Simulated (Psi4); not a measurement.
## Run report: H2O2, single-point calculation

The run: single-point calculation of H2O2. Method and program: CAM-B3LYP/def2-SVP, RKS (Psi4 1.11).

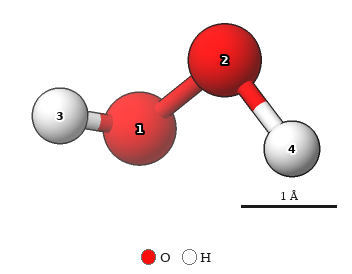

Figure 1. The input geometry (ball-and-stick view, seen at a tilt; atoms are numbered from 1 in the order of the input). Bond lengths as drawn: H–O 0.96 to 1.25 Å and O–O 1.43 Å.

Key numbers

```tsv
quantity	value
outcome	converged
total energy	−151.331506 hartree
basis functions	38
HOMO	−9.07 eV
LUMO	0.77 eV
dipole moment	1.97 D
hardware	1 thread of Intel Xeon @ 2.50GHz (Skylake/Cascade Lake), 96 GiB of memory available, shared host
wall time	4.2 s
peak memory	0.29 GiB
```

Input (run.py)
```python
import psi4

psi4.set_memory('1600 MB')
psi4.set_num_threads(1)
psi4.set_output_file('run.log', False)

geom = psi4.geometry("""
O     -1.03546598    -1.23498516     0.57478666
O     -0.02427353     1.23961120     0.90794537
H      0.23669765    -2.24768939     1.40021903
H      0.47639996     1.83265640    -1.33206795
units au
symmetry c1
""")

options = {'basis': 'def2-SVP'}
psi4.set_options(options)

e_tot = psi4.energy("CAM-B3LYP")
print(f'CAM-B3LYP energy: {e_tot:.10f} Eh')
for k, v in sorted(psi4.core.scalar_variables().items()):
    print(f'{k:45s} {v:18.10f}')
```

Run as:
```bash
python run.py
```

Log
```
:23:28:48,97 INFO     [psi4.driver.task_planner:259] PLANNING Atomic:  keywords={'function_kwargs': {}}

    h
    h
    h

    -----------------------------------------------------------------------

    Memory:     1.5 GiB
    Threads:    1
                ecpint, einsums, f̶o̶r̶t̶e̶, gauxc, gcp, g̶d̶m̶a̶, geometric, g̶p̶u̶_̶d̶f̶c̶c̶,
                i̶n̶t̶e̶g̶r̶a̶t̶o̶r̶x̶x̶, i̶p̶i̶, libefp, m̶d̶i̶, m̶p̶2̶d̶, m̶r̶c̶c̶, ooo,
                o̶p̶e̶n̶f̶e̶r̶m̶i̶o̶n̶p̶s̶i̶4̶, pcmsolver, p̶s̶i̶4̶f̶o̶c̶k̶c̶i̶, p̶s̶i̶x̶a̶s̶,
                p̶y̶e̶i̶n̶s̶u̶m̶s̶, r̶e̶s̶p̶, s̶i̶m̶i̶n̶t̶, s̶n̶s̶m̶p̶2̶,
                v̶2̶r̶d̶m̶_̶c̶a̶s̶s̶c̶f̶

   => Loading Basis Set <=

    Name: DEF2-SVP
    Role: ORBITAL
    Keyword: BASIS

         ---------------------------------------------------------
                                   SCF
                              RKS Reference
                        1 Threads,   1525 MiB Core
         ---------------------------------------------------------

  ==> Geometry <==

    Molecular point group: c1
    Full point group: C1

    Geometry (in Bohr), charge = 0, multiplicity = 1:

       Center              X                  Y                   Z               Mass
    ------------   -----------------  -----------------  -----------------  -----------------
         O           -0.558138040737    -1.224860688040    -0.124655226280    15.994914619570
         O            0.453054409263     1.249735671960     0.208503483720    15.994914619570
         H            0.714025589263    -2.237564918040     0.700777143720     1.007825032230
         H            0.953727899263     1.842780871960    -2.031509836280     1.007825032230

  Running in c1 symmetry.

  Rotational constants: A =      7.63550  B =      0.89782  C =      0.85333 [cm^-1]
  Rotational constants: A = 228906.58400  B =  26915.95416  C =  25582.04550 [MHz]
  Nuclear repulsion =   36.030761193486171

  Charge       = 0
  Multiplicity = 1
  Electrons    = 18
  Nalpha       = 9
  Nbeta        = 9

  ==> Algorithm <==

  SCF Algorithm Type is DF.
  DIIS enabled.
  MOM disabled.
  Fractional occupation disabled.
  Guess Type is SAD.
  Energy threshold   = 1.00e-06
  Density threshold  = 1.00e-06
  Integral threshold = 1.00e-12

  ==> Primary Basis <==

  Basis Set: DEF2-SVP
    Blend: DEF2-SVP
    Number of shells: 18
    Number of basis functions: 38
    Number of Cartesian functions: 40
    Spherical Harmonics?: true
    Max angular momentum: 2

  ==> DFT Potential <==

   => LibXC <=

    Version 7.1.2

   => Composite Functional: CAM-B3LYP <=

    CAM-B3LYP Hyb-GGA Exchange-Correlation Functional

    Deriv               =              1
    GGA                 =           TRUE
    Meta                =          FALSE

    Exchange Hybrid     =           TRUE
    MP2 Hybrid          =          FALSE

   => Exchange Functionals <=

    0.3500         Becke 88 [omega = 0.3300]
    0.4600   Short-range recipe for B88 functional - erf [omega = 0.3300]

   => Exact (HF) Exchange <=

    0.4600            HF,LR [omega = 0.3300]
    0.1900               HF

   => Correlation Functionals <=

    0.1900   Vosko, Wilk & Nusair (VWN5)
    0.8100   Lee, Yang & Parr

   => LibXC Density Thresholds  <==

    XC_HYB_GGA_XC_CAM_B3LYP:  1.00E-14

   => Molecular Quadrature <=

    Radial Scheme          =       TREUTLER
    Pruning Scheme         =           NONE
    Nuclear Scheme         =       TREUTLER

    Blocking Scheme        =         OCTREE
    BS radius alpha        =              1
    Pruning alpha          =              1
    Radial Points          =             75
    Spherical Points       =            302
    Total Points           =          87889
    Total Blocks           =            697
    Max Points             =            256
    Max Functions          =             38
    Weights Tolerance      =       1.00E-15

   => Loading Basis Set <=

    Name: (DEF2-SVP AUX)
    Role: JKFIT
    Keyword: DF_BASIS_SCF

  ==> Integral Setup <==

  DFHelper Memory: AOs need 0.007 GiB; user supplied 1.027 GiB.
  SCF_SUBTYPE=INCORE selected. In-core MEM_DF algorithm will be used.
  Using in-core AOs.

  ==> MemDFJK: Density-Fitted J/K Matrices <==

    J tasked:                   Yes
    K tasked:                   Yes
    wK tasked:                  Yes
    Omega:                3.300E-01
    Memory [MiB]:              1051
    Algorithm:                 Core
    Schwarz Cutoff:           1E-12
    Mask sparsity (%):       0.0000
    Fitting Condition:        1E-10

   => Auxiliary Basis Set <=

  Basis Set: (DEF2-SVP AUX)
    Blend: DEF2-UNIVERSAL-JKFIT
    Number of shells: 62
    Number of basis functions: 190
    Number of Cartesian functions: 226
    Spherical Harmonics?: true
    Max angular momentum: 4

  Cached 100.0% of DFT collocation blocks in 0.091 [GiB].

  Minimum eigenvalue in the overlap matrix is 2.2536048295E-02.
  Reciprocal condition number of the overlap matrix is 6.1071507126E-03.
    Using symmetric orthogonalization.

  ==> Pre-Iterations <==

  SCF Guess: Superposition of Atomic Densities via on-the-fly atomic UHF (no occupation information).

   -------------------------
    Irrep   Nso     Nmo
   -------------------------
     A         38      38
   -------------------------
    Total      38      38
   -------------------------

  ==> Iterations <==

                           Total Energy        Delta E     RMS |[F,P]|

   @DF-RKS iter SAD:  -150.72368492242808   -1.50724e+02   0.00000e+00
   @DF-RKS iter   1:  -151.23909775374085   -5.15413e-01   1.18291e-02 ADIIS/DIIS
   @DF-RKS iter   2:  -151.25149631176731   -1.23986e-02   1.20673e-02 ADIIS/DIIS
   @DF-RKS iter   3:  -151.33070851370653   -7.92122e-02   1.21697e-03 ADIIS/DIIS
   @DF-RKS iter   4:  -151.33126804616469   -5.59532e-04   6.64199e-04 ADIIS/DIIS
   @DF-RKS iter   5:  -151.33148145003616   -2.13404e-04   2.05282e-04 ADIIS/DIIS
   @DF-RKS iter   6:  -151.33150605622103   -2.46062e-05   1.50490e-05 DIIS
   @DF-RKS iter   7:  -151.33150640378059   -3.47560e-07   3.14566e-06 DIIS
   @DF-RKS iter   8:  -151.33150643412381   -3.03432e-08   9.44430e-07 DIIS
  Energy and wave function converged.

  ==> Post-Iterations <==

   Electrons on quadrature grid:
      Ntotal   =   17.9999986234 ; deviation = -1.377e-06

    Orbital Energies [Eh]
    ---------------------

    Doubly Occupied:

       1A    -19.270569     2A    -19.250919     3A     -1.173578
       4A     -0.914941     5A     -0.579534     6A     -0.535938
       7A     -0.479839     8A     -0.369658     9A     -0.333288

    Virtual:

      10A      0.028423    11A      0.096022    12A      0.155123
      13A      0.510806    14A      0.655103    15A      0.920662
      16A      0.934653    17A      0.981220    18A      1.022707
      19A      1.048847    20A      1.105821    21A      1.250560
      22A      1.351089    23A      1.430591    24A      1.464782
      25A      1.578520    26A      1.695471    27A      1.829211
      28A      2.269798    29A      2.441654    30A      2.533813
      31A      2.591366    32A      2.791790    33A      3.027563
      34A      3.139235    35A      3.256207    36A      3.347917
      37A      3.624541    38A      3.920639

    Final Occupation by Irrep:
              A
    DOCC [     9 ]
    NA   [     9 ]
    NB   [     9 ]

  @DF-RKS Final Energy:  -151.33150643412381

   => Energetics <=

    Nuclear Repulsion Energy =             36.0307611934861711
    One-Electron Energy =                -279.9517492045355880
    Two-Electron Energy =                 105.6475058168119716
    DFT Exchange-Correlation Energy =     -13.0580242398863433
    Empirical Dispersion Energy =           0.0000000000000000
    VV10 Nonlocal Energy =                  0.0000000000000000
    Total Energy =                       -151.3315064341237814

Computation Completed

Properties will be evaluated at   0.000000,   0.000000,   0.000000 [a0]

Properties computed using the SCF density matrix

 Multipole Moments:

 ------------------------------------------------------------------------------------
     Multipole            Electronic (a.u.)      Nuclear  (a.u.)        Total (a.u.)
 ------------------------------------------------------------------------------------

 L = 1.  Multiply by 2.5417464519 to convert [e a0] to [Debye]
 Dipole X            :         -0.1883941            0.8270844            0.6386903
 Dipole Y            :         -0.0081927           -0.1957842           -0.2039768
 Dipole Z            :          0.2684388           -0.6599466           -0.3915078
 Magnitude           :                                                    0.7764085

 ------------------------------------------------------------------------------------

	total time  =          2 seconds =       0.03 minutes
```

Standard output
```
CAM-B3LYP energy: -151.3315064341 Eh
CURRENT ENERGY                                   -151.3315064341
CURRENT REFERENCE ENERGY                         -151.3315064341
DD SOLVATION ENERGY                                 0.0000000000
DFT FUNCTIONAL TOTAL ENERGY                      -151.3315064341
DFT TOTAL ENERGY                                 -151.3315064341
DFT VV10 ENERGY                                     0.0000000000
DFT XC ENERGY                                     -13.0580242399
GRID ELECTRONS ALPHA                                8.9999993117
GRID ELECTRONS BETA                                 8.9999993117
GRID ELECTRONS TOTAL                               17.9999986234
NUCLEAR REPULSION ENERGY                           36.0307611935
ONE-ELECTRON ENERGY                              -279.9517492045
PCM POLARIZATION ENERGY                             0.0000000000
PE ENERGY                                           0.0000000000
SCF ITERATION ENERGY                             -151.3315064341
SCF ITERATIONS                                      8.0000000000
SCF TOTAL ENERGY                                 -151.3315064341
TWO-ELECTRON ENERGY                               105.6475058168
XC GRID RADIAL POINTS                              75.0000000000
XC GRID SPHERICAL POINTS                          302.0000000000
XC GRID TOTAL POINTS                            87889.0000000000
```

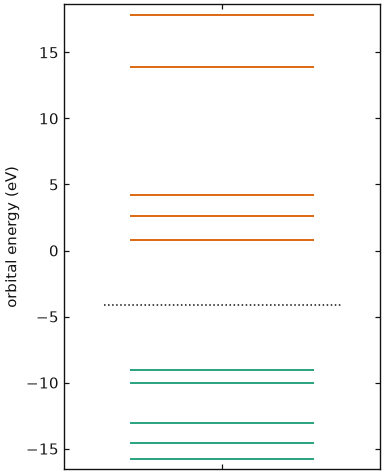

Figure 2. Orbital energies near the frontier; the dotted line parts filled from empty levels, and levels within 0.02 eV of each other stand side by side. Highest filled −9.07 eV, lowest empty 0.77 eV, 9.84 eV apart.
